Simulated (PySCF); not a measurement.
System: C₃H₇BF₂O₂S.

The calculation's input:

```
{"job": {"kind": "nmr", "xc": "PBE0", "basis": "pcSseg-1"}, "charge": 0, "multiplicity": 1}
C     -2.573237     0.594832     0.013130
S     -1.179235    -0.557816    -0.154506
O     -0.956706    -0.812144    -1.550756
O     -1.409073    -1.688468     0.701118
C      0.253439     0.368414     0.493124
C      1.454150    -0.552657     0.352525
B      2.831876     0.050762     0.827797
F      3.957691    -0.626010     0.791674
F      2.956910     1.275935     1.296286
H     -3.466723     0.089730    -0.331769
H     -2.668196     0.857786     1.058227
H     -2.368097     1.459954    -0.602883
H      0.355141     1.269952    -0.103033
H      0.042465     0.613399     1.529365
H      1.240698    -1.476066     0.899556
H      1.521296    -0.858660    -0.696300
```

Command:

```sh
OMP_NUM_THREADS=1 python probes_run.py task.json out
```

Geometry: GFN2-xTB.

Theory: PBE0/pcSseg-1, SCF density, gas phase, non-relativistic in PySCF.

**What can the converged electron density and electron localisation function tell about the bonding?**

B–F (1.31 Å): ρ is about 2.3 e/Å³ halfway; the ELF peaks at about 0.85 between the atoms, as expected for a polar covalent bond.
C–C (1.52 Å): the density is about 1.6 e/Å³ at the midpoint; the ELF peaks at about 0.95 between the atoms: localised, covalent bonding.
C–B (1.58 Å): the density is about 1.4 e/Å³ at the midpoint; the ELF peaks at about 1 between the atoms: localised, covalent bonding.
C–S (1.82 Å): the density is about 1.4 e/Å³ at the midpoint; the ELF peaks at about 0.95 between the atoms, as expected for a shared electron pair.

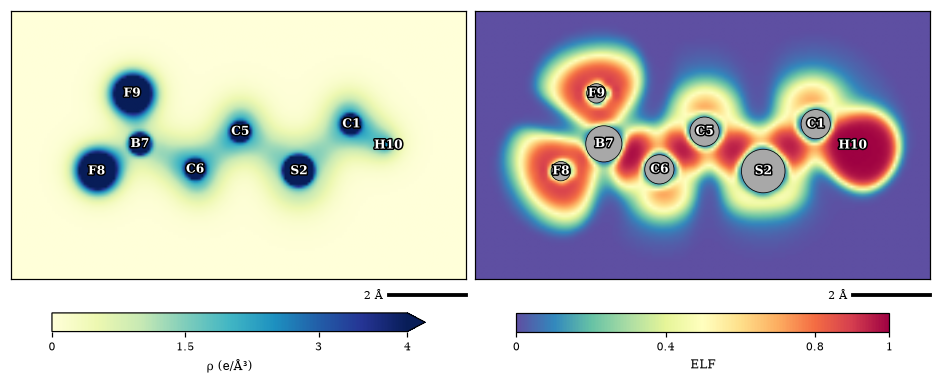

Computed electron density and electron localisation function on the plane of atoms C6, B7 and F9, in this order. Grey discs cover the atomic cores in the ELF map. 

Cost: the PBE0/pcSseg-1 NMR shielding run behind this (16 atoms in its input) took 34 s on one thread of Intel Xeon 6975P-C, with a peak memory of 0.87 GiB. The host was shared with other jobs, which can slow a run.
